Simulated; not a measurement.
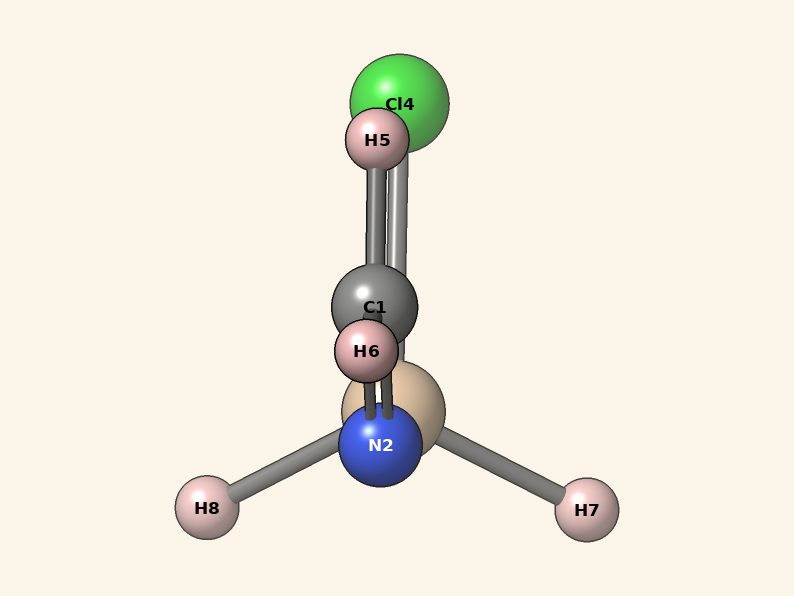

Si3 lies behind N2. The molecule seen nearly along the N2–Si3 bond, N2 in front. Atoms fade into the background with distance from the viewer. Computed geometry: PBE0-D4/def2-TZVP optimisation.

> What is the torsion angle C1–N2–Si3–Cl4? The sign is positive where the front bond must turn clockwise to cover the back bond.

0°, synperiplanar (eclipsed).

Time and hardware: the PBE0-D4/def2-TZVP relaxation behind this (8 atoms in its input) needed 37 s of wall time on 2 threads of Arm Neoverse V1. The host was shared with other jobs. The program was a development build.
